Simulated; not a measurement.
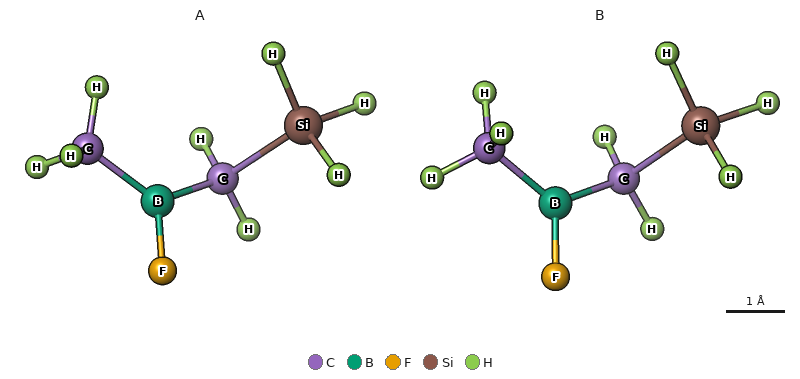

Two geometries of C2H8BFSi, drawn at one scale. One is the start of a relaxation, the other its converged end. Style: ball-and-stick. Shown at a tilt.

The calculation used an electronic-structure code, RKS PBE0-D4/def2-TZVP. Set-up: force threshold 0.005 eV/Å; at most 150 steps.

Which one is relaxed?

Structure A is the relaxed one. The start comes from PBE-D4/def2-SVP. An H atom moves most after the best rigid fit: 0.64 Å. Largest moves by element: H 0.64 Å, F 0.29 Å, B 0.15 Å, Si 0.09 Å, C 0.07 Å. Some distances before and after: C–Si 1.903 → 1.883 Å, H–Si 1.505 → 1.486 Å, C–H 1.110 → 1.094 Å, B–F 1.351 → 1.339 Å. Bond angles that change, for instance: B–C–H 108.3° → 112.1°, B–C–H 111.5° → 108.2°, H–C–H 109.4° → 107.0°. Among other motions, groups turn about B–C by about 35°. The energy falls by 4.52 kJ/mol in 27 accepted moves (30 points after the start). The largest force component goes from 0.47 to 0.0038 eV/Å. The line search rejected the trial steps at points 4, 12, 29 of the run, counted from 0. The run took 54 s on 4 threads of Intel Xeon 6975P-C, on a shared host.
